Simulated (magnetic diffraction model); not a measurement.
# HoFe₄P₁₂: nuclear and magnetic neutron lines

A calculated neutron powder pattern of HoFe₄P₁₂ in the cubic space group Im3̄; a = 7.971 Å, at a wavelength of 1.594 Å. The crystal is hypothetical, and its magnetic structure is assumed: collinear order with propagation vector (½, ½, 0), moments of 8.8 μ_B on Ho and 2.44 μ_B on Fe along a; form factor of Ho³⁺ and Fe²⁺. Intensities are relative to the strongest nuclear line (100).

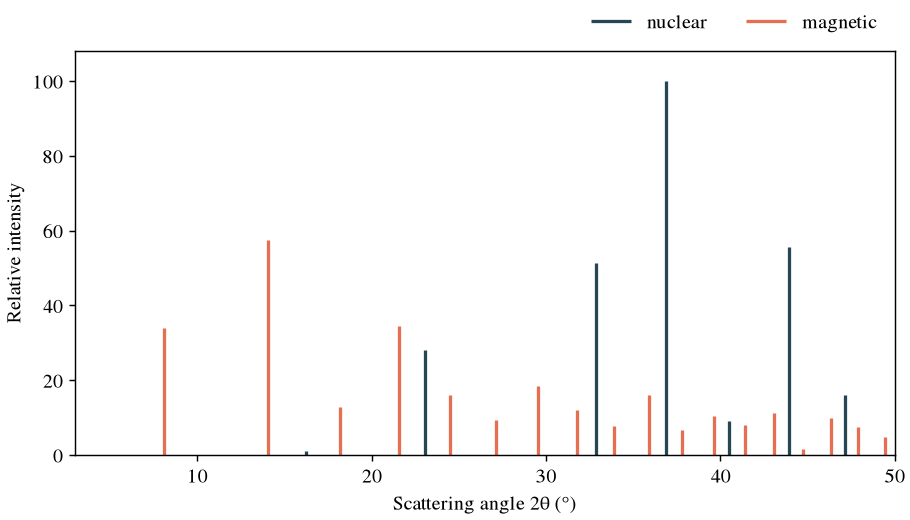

Order with this vector puts magnetic lines where the nuclei give none: the strongest in the plot, ½ −½ 1, is at 14.1°, followed by 3/2 ½ 1 at 21.6°. Past 31° no magnetic part reaches 28 % of the strongest one here. Two things weaken it with growing angle: the geometric (Lorentz) factor of a powder pattern, and the form factor of the magnetic electrons.
